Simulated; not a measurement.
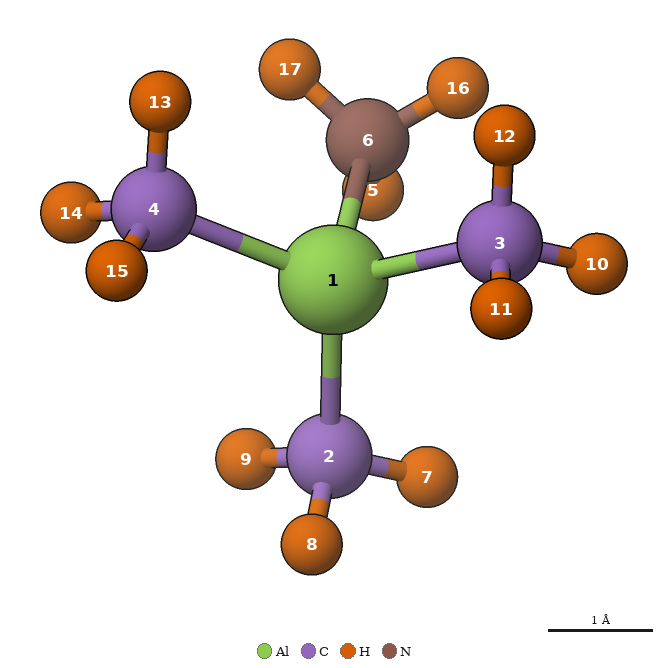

Atoms carry their numbers in the input. The computed geometry is a stationary point of PBE0-D4/def2-TZVP, a saddle point of order 1.

Give the bond lengths.

```json
{"bond": "Al1–C2", "length (Å)": "1.981"}
{"bond": "Al1–C3", "length (Å)": "1.981"}
{"bond": "Al1–C4", "length (Å)": "1.981"}
{"bond": "Al1–N6", "length (Å)": "2.090"}
{"bond": "C2–H7", "length (Å)": "1.097"}
{"bond": "C2–H8", "length (Å)": "1.096"}
{"bond": "C2–H9", "length (Å)": "1.097"}
{"bond": "C3–H10", "length (Å)": "1.097"}
{"bond": "C3–H11", "length (Å)": "1.096"}
{"bond": "C3–H12", "length (Å)": "1.097"}
{"bond": "C4–H13", "length (Å)": "1.097"}
{"bond": "C4–H14", "length (Å)": "1.097"}
{"bond": "C4–H15", "length (Å)": "1.096"}
{"bond": "H5–N6", "length (Å)": "1.014"}
{"bond": "N6–H16", "length (Å)": "1.014"}
{"bond": "N6–H17", "length (Å)": "1.014"}
```

Run time: the PBE0-D4/def2-TZVP run behind this (17 atoms in its input) took 33 s of wall time on 8 threads of virtual AMD Turin. The host was shared, and the program was a development build.
